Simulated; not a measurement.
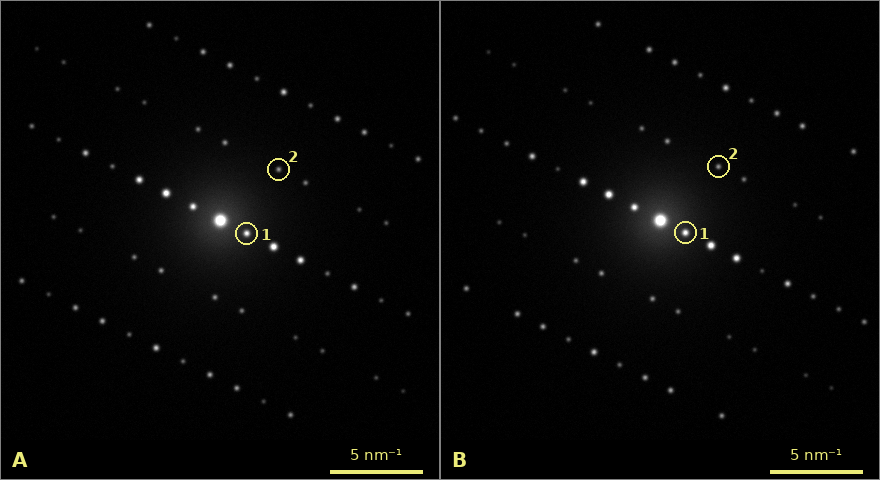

Kinematic electron diffraction patterns (200 kV, B = 0.5 Å², same scale) along [110] of the run's own cell, for the start and the end of one relaxation of SiF with DFT PBE, scalar-relativistic, plane waves, PAW. k mesh 12×12×18. The start is a generated model structure, and the relaxation ends in the nearest stationary point of its symmetry, not necessarily the ground state. Spot 1 is -1 1 0 and spot 2 is -1 1 1 in both.

Start structure:

```yaml
crystal:
  lattice:
    - [1.95424, -6.11771, 0.00000]
    - [1.95424, 6.11771, 0.00000]
    - [0.00000, 0.00000, 2.57096]
  atoms:
    - { symbol: Si, position: [0.90484, 0.09516, 0.25000] }
    - { symbol: Si, position: [0.09516, 0.90484, 0.75000] }
    - { symbol: F, position: [0.60500, 0.39500, 0.25000] }
    - { symbol: F, position: [0.39500, 0.60500, 0.75000] }
```

**Which pattern belongs to the start structure, and which to the relaxed one?**

A is the start: its cell gives d(1) = 6.118 Å, d(2) = 2.370 Å and an angle of 67.2°. B is the relaxed structure, with d(1) = 6.437 Å (+5.2 %), d(2) = 2.321 Å (-2.1 %) and 68.9°.

**Summarise the relaxation behind the change.**

The volume changed by +2.1 % to 15.70 Å³ an atom; with the mean shift removed, the atoms moved by up to 0.06 Å relative to the cell; the space group stayed Cmcm (No. 63); the free energy fell by 9.6 meV an atom. Relaxed cell: a = 6.729 Å, b = 6.729 Å, c = 2.489 Å, α = 90.00°, β = 90.00°, γ = 146.14°.

Cost: the PBE cell relaxation behind this (4 atoms in its input) took 3.9 min on one thread of Intel Xeon 6975P-C (Granite Rapids), with a peak memory of 0.7 GiB. Launch command: `dft run input.yaml --threads 1 --pin off --max-ram 2560MiB --backend cpu --events-out ev --progress --plain --runs-dir out`. The host was shared, and the program was a development build.
